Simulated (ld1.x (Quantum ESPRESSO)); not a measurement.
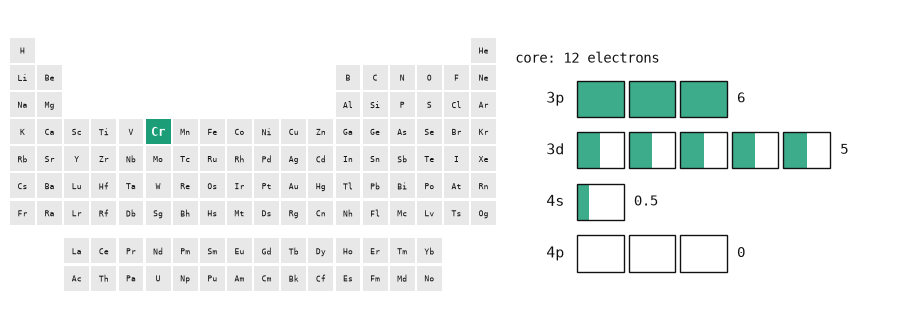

Left, the place of chromium in the periodic table; right, the valence shells of the reference configuration: a box for each of the 2l + 1 orbitals, shaded by the share of the shell that is filled, with the electron count at the right.

# Pseudopotential generation for Cr (part 1 of 2)

Chromium (Cr, Z = 24), core [Ne] 3s2, reference valence 3p6 3d5 4s0.5 4p0 (an ion of charge +0.5), valence charge 12. Computed at this level: PAW potential, PBE, fully relativistic, made with ld1.x (Quantum ESPRESSO) 7.5.

## Input
```
 &input
   title='Cr', zed=24., rel=2, dft='PBE', iswitch=3,
   config='[Ar] 3d5 4s0.5 4p0', rel_dist='average',
   nld=5, rlderiv=3.20, eminld=-6.0, emaxld=5.0, deld=0.02
 /
 &inputp
   pseudotype=3, lpaw=.true., tm=.true., lloc=-2, rcloc=1.85,
   nlcc=.true., new_core_ps=.true., rcore=1.00,
   which_augfun='BESSEL', rmatch_augfun=1.40,
   file_pseudopw='Cr.UPF', file_wfcaegen='ae.wfc', file_wfcncgen='nc.wfc', file_beta='beta', file_chi='chi', file_wfcusgen='us.wfc'
 /
6
4S  1  0   0.50   0.00  2.30  2.95  0.0
4S  1  0   0.00   2.15  2.30  2.95  0.0
3P  2  1   6.00   0.00  1.35  1.65  0.0
4P  3  1   0.00   0.00  1.35  1.65  0.0
3D  3  2   5.00   0.00  1.55  2.05  0.0
3D  3  2   0.00   0.40  1.55  2.05  0.0
 &test
   configts(1)='3p6 3d5 4s0.5 4p0'
 /
```

## Input of the test run
```
 &input
   title='Cr', zed=24., rel=2, dft='PBE', iswitch=2,
   config='[Ar] 3d5 4s0.5 4p0', rel_dist='average'
 /
 &test
   file_pseudo='Cr.UPF', nconf=8,
   configts(1)='3p6 3d5 4s0.5 4p0',
   configts(2)='3p6 3d5 4s1 4p0',
   configts(3)='3p6 3d5 4s0 4p0',
   configts(4)='3p6 3d4 4s0 4p0',
   configts(5)='3p6 3d3 4s0 4p0',
   configts(6)='3p6 3d5.5 4s0.5 4p0',
   configts(7)='3p6 3d4 4s2 4p0',
   configts(8)='3p6 3d4 4s1 4p0'
 /
```

Hardware: 1 CPU thread, shared host.

Launched with:
```bash
ld1.x < Cr.in > Cr.out
```

## The program's output
```
     Program LD1 v.7.5
     --------------------------- All-electron run ----------------------------

     Cr
     dirac relativistic calculation

     atomic number is 24.00
     dft =PBE   lsd =0 sic =0 latt =0  beta=0.20 tr2=1.0E-14
     Exchange-correlation= PBE
                           (   1   4   3   4   0   0   0)
     mesh =1183 r(mesh) =  99.18097 a.u. xmin = -7.00 dx = 0.01250
     1 Ry =  13.60569312 eV, c = 137.03599908

     n l j   nl                  e(Ry)          e(Ha)          e(eV)
     Spin orbit split results
     1 0 0.5 1S 1( 2.00)      -432.4039      -216.2019     -5883.1543
     2 0 0.5 2S 1( 2.00)       -49.2560       -24.6280      -670.1627
     2 1 0.5 2P 1( 2.00)       -41.8584       -20.9292      -569.5126
     2 1 1.5 2P 1( 4.00)       -41.2227       -20.6113      -560.8632
     3 0 0.5 3S 1( 2.00)        -5.6788        -2.8394       -77.2637
     3 1 0.5 3P 1( 2.00)        -3.6323        -1.8162       -49.4200
     3 1 1.5 3P 1( 4.00)        -3.5578        -1.7789       -48.4061
     3 2 1.5 3D 1( 2.00)        -0.4596        -0.2298        -6.2530
     3 2 2.5 3D 1( 3.00)        -0.4538        -0.2269        -6.1744
     4 0 0.5 4S 1( 0.50)        -0.5044        -0.2522        -6.8625
     4 1 0.5 4P 1( 0.00)        -0.2487        -0.1244        -3.3839
     4 1 1.5 4P 1( 0.00)        -0.2459        -0.1230        -3.3461
     Averaged results
     1 0     1S 1( 2.00)      -432.4039      -216.2019     -5883.1543
     2 0     2S 1( 2.00)       -49.2560       -24.6280      -670.1627
     2 1     2P 1( 6.00)       -41.4346       -20.7173      -563.7463
     3 0     3S 1( 2.00)        -5.6788        -2.8394       -77.2637
     3 1     3P 1( 6.00)        -3.5826        -1.7913       -48.7441
     3 2     3D 1( 5.00)        -0.4561        -0.2281        -6.2058
     4 0     4S 1( 0.50)        -0.5044        -0.2522        -6.8625
     4 1     4P 1( 0.00)        -0.2469        -0.1234        -3.3587

     final scf error:  5.4E-15 reached in  35 iterations

     Etot =   -2100.890220 Ry,   -1050.445110 Ha,  -28584.067620 eV

     Ekin =    2125.557734 Ry,    1062.778867 Ha,   28919.686249 eV
     Encl =   -5011.662555 Ry,   -2505.831278 Ha,  -68187.142760 eV
     Eh   =     882.375536 Ry,     441.187768 Ha,   12005.330762 eV
     Exc  =     -97.160935 Ry,     -48.580468 Ha,   -1321.941870 eV

     normalization and overlap integrals

     s(1S/1S) =  1.000000  <r> =   0.0636  <r2> =    0.0054  r(max) =   0.0417
     s(2S/2S) =  1.000000  <r> =   0.2929  <r2> =    0.1014  r(max) =   0.2428
     s(2P/2P) =  1.000000  <r> =   0.2579  <r2> =    0.0820  r(max) =   0.1963
     s(2P/2P) =  1.000000  <r> =   0.2607  <r2> =    0.0837  r(max) =   0.1988
     s(3S/3S) =  1.000000  <r> =   0.9026  <r2> =    0.9416  r(max) =   0.7764
     s(3P/3P) =  1.000000  <r> =   0.9610  <r2> =    1.0922  r(max) =   0.7961
     s(3P/3P) =  1.000000  <r> =   0.9702  <r2> =    1.1132  r(max) =   0.7961
     s(3D/3D) =  1.000000  <r> =   1.4576  <r2> =    2.9708  r(max) =   0.8369
     s(3D/3D) =  1.000000  <r> =   1.4668  <r2> =    3.0111  r(max) =   0.8474
     s(4S/4S) =  1.000000  <r> =   3.2369  <r2> =   12.1011  r(max) =   2.6763
     s(4P/4P) =  1.000000  <r> =   4.3778  <r2> =   22.3798  r(max) =   3.5235
     s(4P/4P) =  1.000000  <r> =   4.4126  <r2> =   22.7264  r(max) =   3.5235

     ------------------------ End of All-electron run ------------------------

     --------------------- Generating PAW atomic setup --------------------

      Generating local potential from pseudized AE potential:
      Matching radius rcloc =   1.8500
      Enforcing V''(0)=0 (lloc=-2)

      Local pseudo, rcloc= 1.863 Estimated cut-off energy=     9.25 Ry

      Computing core charge for nlcc:

       r > 1.01 : true rho core
      Core charge pseudized with two Bessel functions
      Integrated core pseudo-charge :   2.81

     Fully relativistic calculation: |psi|^2

     Wfc 4S LC norm =  0.99997441 SC norm =  0.00002389 missing  0.00000169
     Speed at rcutus      0.356 a.u.,  v/c =  0.002596,  (v/c)^2 =  0.00000674

     Wfc 3P LC norm =  0.99975795 SC norm =  0.00024205 missing  0.00000000
     Speed at rcutus      0.474 a.u.,  v/c =  0.003461,  (v/c)^2 = -0.00001198

     Wfc 3P LC norm =  0.99976159 SC norm =  0.00023840 missing  0.00000000
     Speed at rcutus      0.467 a.u.,  v/c =  0.003410,  (v/c)^2 = -0.00001163

     Wfc 4P LC norm =  0.99998621 SC norm =  0.00001363 missing  0.00000017
     Speed at rcutus      0.276 a.u.,  v/c =  0.002010,  (v/c)^2 =  0.00000404

     Wfc 4P LC norm =  0.99998640 SC norm =  0.00001066 missing  0.00000293
     Speed at rcutus      0.265 a.u.,  v/c =  0.001933,  (v/c)^2 =  0.00000374

     Wfc 3D LC norm =  0.99987257 SC norm =  0.00012742 missing  0.00000001
     Speed at rcutus      0.497 a.u.,  v/c =  0.003627,  (v/c)^2 =  0.00001315

     Wfc 3D LC norm =  0.99987362 SC norm =  0.00012569 missing  0.00000069
     Speed at rcutus      0.500 a.u.,  v/c =  0.003648,  (v/c)^2 =  0.00001331
      Wfc-us  4S rcutus= 2.921  Estimated cut-off energy=     5.35 Ry
      Wfc-us  4S rcutus= 2.921  Estimated cut-off energy=    12.11 Ry
      Wfc-us  3P rcutus= 1.644  Estimated cut-off energy=    31.31 Ry
      Wfc-us  3P rcutus= 1.644  Estimated cut-off energy=    31.26 Ry
      Wfc-us  4P rcutus= 1.644  Estimated cut-off energy=    58.94 Ry
      Wfc-us  4P rcutus= 1.644  Estimated cut-off energy=    58.76 Ry
      Wfc-us  3D rcutus= 2.058  Estimated cut-off energy=    27.34 Ry
      Wfc-us  3D rcutus= 2.058  Estimated cut-off energy=    27.33 Ry
      Wfc-us  3D rcutus= 2.058  Estimated cut-off energy=    46.66 Ry
      Wfc-us  3D rcutus= 2.058  Estimated cut-off energy=    46.50 Ry

     Required augmentation: BESSEL   radius:    1.400000
     Suggested rho cutoff for augmentation:  49.61 Ry

     Estimated PAW energy = -197.641730 Ryd

     The PAW screened D coefficients
     0.72992     0.61894     0.00000     0.00000     0.00000     0.00000
     0.00000     0.00000     0.00000     0.00000
     0.61894     0.72455     0.00000     0.00000     0.00000     0.00000
     0.00000     0.00000     0.00000     0.00000
     0.00000     0.00000    -4.35152     0.00000    -0.97291     0.00000
     0.00000     0.00000     0.00000     0.00000
     0.00000     0.00000     0.00000    -4.26774     0.00000    -0.94801
     0.00000     0.00000     0.00000     0.00000
     0.00000     0.00000    -0.97291     0.00000    -0.72333     0.00000
     0.00000     0.00000     0.00000     0.00000
     0.00000     0.00000     0.00000    -0.94801     0.00000    -0.66993
     0.00000     0.00000     0.00000     0.00000
     0.00000     0.00000     0.00000     0.00000     0.00000     0.00000
    -1.09172     0.00000    -0.78087     0.00000
     0.00000     0.00000     0.00000     0.00000     0.00000     0.00000
     0.00000    -1.08452     0.00000    -0.76943
     0.00000     0.00000     0.00000     0.00000     0.00000     0.00000
    -0.78087     0.00000    -0.96353     0.00000
     0.00000     0.00000     0.00000     0.00000     0.00000     0.00000
     0.00000    -0.76943     0.00000    -0.92259

     The PAW descreened D coefficients (US)
    -0.70382    -0.32188     0.00000     0.00000     0.00000     0.00000
     0.00000     0.00000     0.00000     0.00000
    -0.32188     0.25119     0.00000     0.00000     0.00000     0.00000
     0.00000     0.00000     0.00000     0.00000
     0.00000     0.00000    -2.70573     0.00000    -1.23418     0.00000
     0.00000     0.00000     0.00000     0.00000
     0.00000     0.00000     0.00000    -2.67515     0.00000    -1.19087
     0.00000     0.00000     0.00000     0.00000
     0.00000     0.00000    -1.23418     0.00000    -0.95428     0.00000
     0.00000     0.00000     0.00000     0.00000
     0.00000     0.00000     0.00000    -1.19087     0.00000    -0.88385
     0.00000     0.00000     0.00000     0.00000
     0.00000     0.00000     0.00000     0.00000     0.00000     0.00000
     1.25195     0.00000     0.20598     0.00000
     0.00000     0.00000     0.00000     0.00000     0.00000     0.00000
     0.00000     1.24227     0.00000     0.23244
     0.00000     0.00000     0.00000     0.00000     0.00000     0.00000
     0.20598     0.00000    -0.68439     0.00000
     0.00000     0.00000     0.00000     0.00000     0.00000     0.00000
     0.00000     0.23244     0.00000    -0.61218

     ------------------- End of pseudopotential generation -------------------

     --------------------------- All-electron run ----------------------------

     Cr
     dirac relativistic calculation

     atomic number is 24.00
     dft = SLA  PW   PBX  PBC   lsd =0 sic =0 latt =0  beta=0.20 tr2=1.0E-14
     Exchange-correlation=  SLA  PW   PBX  PBC
                           (   1   4   3   4   0   0   0)
     mesh =1183 r(mesh) =  99.18097 a.u. xmin = -7.00 dx = 0.01250
     1 Ry =  13.60569312 eV, c = 137.03599908

     n l j   nl                  e(Ry)          e(Ha)          e(eV)
     Spin orbit split results
     1 0 0.5 1S 1( 2.00)      -432.4039      -216.2019     -5883.1543
     2 0 0.5 2S 1( 2.00)       -49.2560       -24.6280      -670.1627
     2 1 0.5 2P 1( 2.00)       -41.8584       -20.9292      -569.5126
     2 1 1.5 2P 1( 4.00)       -41.2227       -20.6113      -560.8632
     3 0 0.5 3S 1( 2.00)        -5.6788        -2.8394       -77.2637
     3 1 0.5 3P 1( 2.00)        -3.6323        -1.8162       -49.4200
     3 1 1.5 3P 1( 4.00)        -3.5578        -1.7789       -48.4061
     3 2 1.5 3D 1( 2.00)        -0.4596        -0.2298        -6.2530
     3 2 2.5 3D 1( 3.00)        -0.4538        -0.2269        -6.1744
     4 0 0.5 4S 1( 0.50)        -0.5044        -0.2522        -6.8625
     4 1 0.5 4P 1( 0.00)        -0.2487        -0.1244        -3.3839
     4 1 1.5 4P 1( 0.00)        -0.2459        -0.1230        -3.3461
     Averaged results
     1 0     1S 1( 2.00)      -432.4039      -216.2019     -5883.1543
     2 0     2S 1( 2.00)       -49.2560       -24.6280      -670.1627
     2 1     2P 1( 6.00)       -41.4346       -20.7173      -563.7463
     3 0     3S 1( 2.00)        -5.6788        -2.8394       -77.2637
     3 1     3P 1( 6.00)        -3.5826        -1.7913       -48.7441
     3 2     3D 1( 5.00)        -0.4561        -0.2281        -6.2058
     4 0     4S 1( 0.50)        -0.5044        -0.2522        -6.8625
     4 1     4P 1( 0.00)        -0.2469        -0.1234        -3.3587

     final scf error:  5.4E-15 reached in  35 iterations

     Etot =   -2100.890220 Ry,   -1050.445110 Ha,  -28584.067620 eV

     Ekin =    2125.557734 Ry,    1062.778867 Ha,   28919.686249 eV
     Encl =   -5011.662555 Ry,   -2505.831278 Ha,  -68187.142760 eV
     Eh   =     882.375536 Ry,     441.187768 Ha,   12005.330762 eV
     Exc  =     -97.160935 Ry,     -48.580468 Ha,   -1321.941870 eV

     normalization and overlap integrals

     s(1S/1S) =  1.000000  <r> =   0.0636  <r2> =    0.0054  r(max) =   0.0417
     s(2S/2S) =  1.000000  <r> =   0.2929  <r2> =    0.1014  r(max) =   0.2428
     s(2P/2P) =  1.000000  <r> =   0.2579  <r2> =    0.0820  r(max) =   0.1963
     s(2P/2P) =  1.000000  <r> =   0.2607  <r2> =    0.0837  r(max) =   0.1988
     s(3S/3S) =  1.000000  <r> =   0.9026  <r2> =    0.9416  r(max) =   0.7764
     s(3P/3P) =  1.000000  <r> =   0.9610  <r2> =    1.0922  r(max) =   0.7961
     s(3P/3P) =  1.000000  <r> =   0.9702  <r2> =    1.1132  r(max) =   0.7961
     s(3D/3D) =  1.000000  <r> =   1.4576  <r2> =    2.9708  r(max) =   0.8369
     s(3D/3D) =  1.000000  <r> =   1.4668  <r2> =    3.0111  r(max) =   0.8474
     s(4S/4S) =  1.000000  <r> =   3.2369  <r2> =   12.1011  r(max) =   2.6763
     s(4P/4P) =  1.000000  <r> =   4.3778  <r2> =   22.3798  r(max) =   3.5235
     s(4P/4P) =  1.000000  <r> =   4.4126  <r2> =   22.7264  r(max) =   3.5235

     ------------------------ End of All-electron run ------------------------

     Computing logarithmic derivative in   3.20822
     Computing logarithmic derivative in   3.20822
     Computing the partial wave expansion
     R is outside the sphere for l=    0 j= 0.50
     R is outside the sphere for l=    0 j= 0.50
     R is outside the sphere for l=    1 j= 0.50
     R is outside the sphere for l=    1 j= 0.50
     R is outside the sphere for l=    1 j= 1.50
     R is outside the sphere for l=    1 j= 1.50
     R is outside the sphere for l=    2 j= 1.50
     R is outside the sphere for l=    2 j= 1.50
     R is outside the sphere for l=    2 j= 2.50
     R is outside the sphere for l=    2 j= 2.50

     ---------------------- Testing the pseudopotential ----------------------

     Cr
     dirac relativistic calculation

     atomic number is 24.00   valence charge is 12.00
     dft = SLA  PW   PBX  PBC   lsd =0 sic =0 latt =0  beta=0.20 tr2=1.0E-14
     mesh =1183 r(mesh) =  99.18097 xmin = -7.00 dx = 0.01250

     n l  j  nl             e AE (Ry)       e PS (Ry)    De AE-PS (Ry)
     2 1 0.5 3P   1( 2.00)       -3.63230       -3.63230       -0.00000
     2 1 1.5 3P   1( 4.00)       -3.55779       -3.55779        0.00000
     3 2 1.5 3D   1( 2.00)       -0.45958       -0.45958       -0.00000
     3 2 2.5 3D   1( 3.00)       -0.45381       -0.45381        0.00000
     1 0 0.5 4S   1( 0.50)       -0.50438       -0.50438        0.00000
     3 1 0.5 4P   1( 0.00)       -0.24871       -0.24871       -0.00000
     3 1 1.5 4P   1( 0.00)       -0.24593       -0.24593       -0.00000

     eps = 2.8E-16  iter =  4

     Etot =   -2100.890220 Ry,   -1050.445110 Ha,  -28584.067620 eV
     Etotps =  -197.641719 Ry,     -98.820859 Ha,   -2689.052571 eV

     Ekin =     157.267070 Ry,      78.633535 Ha,    2139.727495 eV
     Encl =    -357.943768 Ry,    -178.971884 Ha,   -4870.073069 eV
     Ehrt =     100.195919 Ry,      50.097960 Ha,    1363.234927 eV
     Ecxc =     -97.160939 Ry,     -48.580470 Ha,   -1321.941923 eV
     (Ecc =      -3.646501 Ry,      -1.823250 Ha,     -49.613167 eV)

     ---------------------- End of pseudopotential test ----------------------
```

## Output of the test run (extracts)
```
     ---------------------- Testing the pseudopotential ----------------------

     Cr
     dirac relativistic calculation

     atomic number is 24.00   valence charge is 12.00
     dft =SLA  PW   PBX  PBC   lsd =0 sic =0 latt =0  beta=0.20 tr2=1.0E-14
     mesh =1183 r(mesh) =  99.18097 xmin = -7.00 dx = 0.01250

     n l  j  nl             e AE (Ry)       e PS (Ry)    De AE-PS (Ry)
     2 1 0.5 3P   1( 2.00)       -3.63230       -3.63230       -0.00000
     2 1 1.5 3P   1( 4.00)       -3.55779       -3.55779        0.00000
     3 2 1.5 3D   1( 2.00)       -0.45958       -0.45958       -0.00000
     3 2 2.5 3D   1( 3.00)       -0.45381       -0.45381        0.00000
     1 0 0.5 4S   1( 0.50)       -0.50438       -0.50438        0.00000
     3 1 0.5 4P   1( 0.00)       -0.24871       -0.24871       -0.00000
     3 1 1.5 4P   1( 0.00)       -0.24593       -0.24593       -0.00000

     eps = 2.8E-16  iter =  4

     Etot =   -2100.890220 Ry,   -1050.445110 Ha,  -28584.067620 eV
     Etotps =  -197.641719 Ry,     -98.820859 Ha,   -2689.052571 eV

     Ekin =     157.267070 Ry,      78.633535 Ha,    2139.727495 eV
     Encl =    -357.943768 Ry,    -178.971884 Ha,   -4870.073069 eV
     Ehrt =     100.195919 Ry,      50.097960 Ha,    1363.234927 eV
     Ecxc =     -97.160939 Ry,     -48.580470 Ha,   -1321.941923 eV
     (Ecc =      -3.646501 Ry,      -1.823250 Ha,     -49.613167 eV)

     ---------------------- End of pseudopotential test ----------------------

     ---------------------- Testing the pseudopotential ----------------------

     Cr
     dirac relativistic calculation

     atomic number is 24.00   valence charge is 12.00
     dft =SLA  PW   PBX  PBC   lsd =0 sic =0 latt =0  beta=0.20 tr2=1.0E-14
     mesh =1183 r(mesh) =  99.18097 xmin = -7.00 dx = 0.01250

     n l  j  nl             e AE (Ry)       e PS (Ry)    De AE-PS (Ry)
     2 1 0.5 3P   1( 2.00)       -3.38926       -3.38917       -0.00010
     2 1 1.5 3P   1( 4.00)       -3.31455       -3.31445       -0.00009
     3 2 1.5 3D   1( 2.00)       -0.21757       -0.21746       -0.00011
     3 2 2.5 3D   1( 3.00)       -0.21189       -0.21178       -0.00011
     1 0 0.5 4S   1( 1.00)       -0.29448       -0.29468        0.00020
     3 1 0.5 4P   1( 0.00)       -0.07388       -0.07382       -0.00006
     3 1 1.5 4P   1( 0.00)       -0.07206       -0.07201       -0.00006

     eps = 8.1E-15  iter = 11

     Etot =   -2101.089167 Ry,   -1050.544584 Ha,  -28586.774433 eV
     Etotps =  -197.840721 Ry,     -98.920361 Ha,   -2691.760139 eV
     dEtot_ae =      -0.198947 Ry
     dEtot_ps =      -0.199003 Ry,   Delta E=       0.000056 Ry

     Ekin =     157.487368 Ry,      78.743684 Ha,    2142.724794 eV
     Encl =    -361.110600 Ry,    -180.555300 Ha,   -4913.160002 eV
     Ehrt =     103.060419 Ry,      51.530210 Ha,    1402.208439 eV
     Ecxc =     -97.277908 Ry,     -48.638954 Ha,   -1323.533370 eV
     (Ecc =      -3.646501 Ry,      -1.823250 Ha,     -49.613167 eV)

     ---------------------- End of pseudopotential test ----------------------

     ---------------------- Testing the pseudopotential ----------------------

     Cr
     dirac relativistic calculation

     atomic number is 24.00   valence charge is 12.00
     dft =SLA  PW   PBX  PBC   lsd =0 sic =0 latt =0  beta=0.20 tr2=1.0E-14
     mesh =1183 r(mesh) =  99.18097 xmin = -7.00 dx = 0.01250

     n l  j  nl             e AE (Ry)       e PS (Ry)    De AE-PS (Ry)
     2 1 0.5 3P   1( 2.00)       -3.90582       -3.90580       -0.00002
     2 1 1.5 3P   1( 4.00)       -3.83149       -3.83147       -0.00002
     3 2 1.5 3D   1( 2.00)       -0.72932       -0.72927       -0.00006
     3 2 2.5 3D   1( 3.00)       -0.72344       -0.72338       -0.00006
     1 0 0.5 4S   1( 0.00)       -0.73140       -0.73102       -0.00038
     3 1 0.5 4P   1( 0.00)       -0.44352       -0.44351       -0.00001
     3 1 1.5 4P   1( 0.00)       -0.43976       -0.43976       -0.00000

     eps = 7.1E-15  iter =  9

     Etot =   -2100.581951 Ry,   -1050.290975 Ha,  -28579.873403 eV
     Etotps =  -197.333534 Ry,     -98.666767 Ha,   -2684.859507 eV
     dEtot_ae =       0.308269 Ry
     dEtot_ps =       0.308185 Ry,   Delta E=       0.000085 Ry

     Ekin =     156.914065 Ry,      78.457032 Ha,    2134.924613 eV
     Encl =    -354.323348 Ry,    -177.161674 Ha,   -4820.814746 eV
     Ehrt =      97.112976 Ry,      48.556488 Ha,    1321.289351 eV
     Ecxc =     -97.037226 Ry,     -48.518613 Ha,   -1320.258724 eV
     (Ecc =      -3.646501 Ry,      -1.823250 Ha,     -49.613167 eV)

     ---------------------- End of pseudopotential test ----------------------
```

(Continued in part 2.) Outcome of the run: generated.

Time and hardware: the run behind this took 2.5 s of wall time on one thread (processor not recorded).
